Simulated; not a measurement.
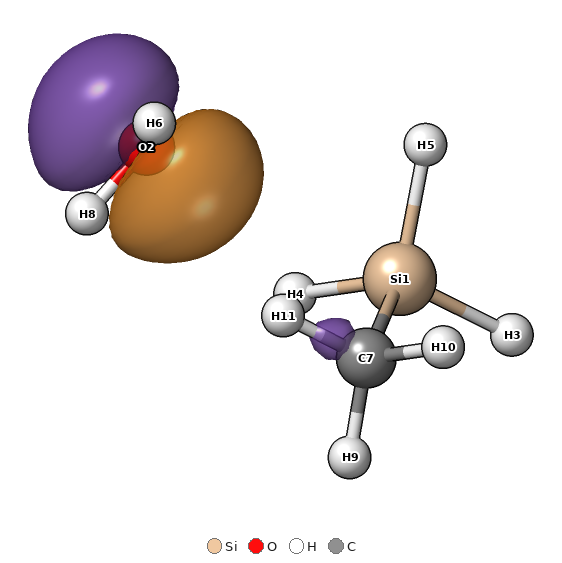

Figure. CH6Si···H2O. The HOMO at ±0.15 Å⁻³ᐟ² (orange and purple are the two phases), seen at an oblique angle.

Level of theory: RKS PBE/def2-SVP.

```xyz
11

Si   -1.2956   -0.3749   -0.1615
O     0.9326    1.5992    1.3865
H    -2.3565   -1.2442   -0.7926
H    -1.3329   -0.6266    1.3211
H    -1.6627    1.0569   -0.4357
H     1.5443    2.0521    0.7759
C     0.4014   -0.8020   -0.8831
H     1.5206    0.9766    1.8533
H     0.6629   -1.8640   -0.7024
H     0.4350   -0.6167   -1.9755
H     1.1507   -0.1562   -0.3861
```

**Describe this orbital and give its energy.**

By Hirshfeld shares it lies mainly on O2 (about 85 %); largely a lone pair of O2. Its energy is −6.84 eV.

Time and hardware: the PBE/def2-SVP relaxation behind this (11 atoms in its input) took 8.6 s of wall time on 2 threads of AMD EPYC 9R45 (Zen 5), with a peak memory of 0.14 GiB. The host was shared, and the program was a development build.
